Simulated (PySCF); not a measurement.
C3H4N2, SMILES `c1cn[nH]c1`.

PySCF calculation, HF/cc-pVDZ, gas phase; geometry: GFN2-xTB. No frequency check shows the geometry to be a minimum. A basis without diffuse functions makes polarisabilities too small.

Coordinates in Å:

```
C1       0.7221    0.9466    0.0000
C2       1.0839   -0.4094    0.0000
N3       0.0184   -1.1840    0.0000
N4      -1.0238   -0.3595    0.0000
C5      -0.6517    0.9369    0.0000
H6       1.3718    1.7969    0.0000
H7       2.0660   -0.8380    0.0000
H8      -1.9591   -0.7341    0.0000
H9      -1.3668    1.7344    0.0000
```

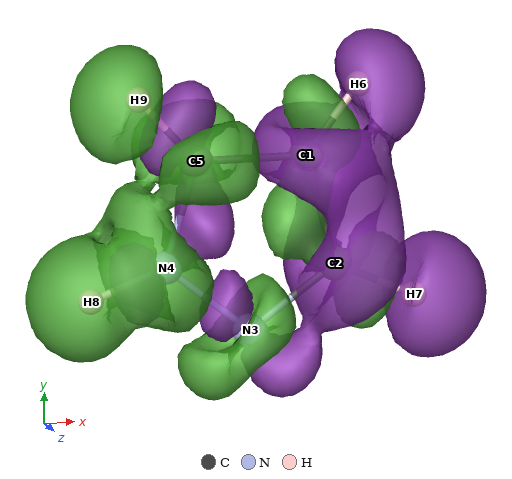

Change of the electron density in a uniform field of 0.10 V/Å, surfaces at ±0.0008 e/Å³ (purple: gain, green: loss).

Along which Cartesian direction does the field point?

Along −x: electrons gather on the +x side, against the field.

What dipole is induced, and what polarisability does it imply?

The induced dipole is 0.25 D (along the field); α along this axis, from the fields in both directions, is 49 bohr³ (7.2 Å³).

Which atoms gain and lose the most charge?

Electrons gather most on C2 (Hirshfeld charge changes by −0.005 e) and leave N4 most (+0.004 e); 0.024 electrons are displaced in all.

The PySCF run took 1.9 s on 1 thread of Arm Neoverse V2, on a shared host, peak memory 0.18 GiB.
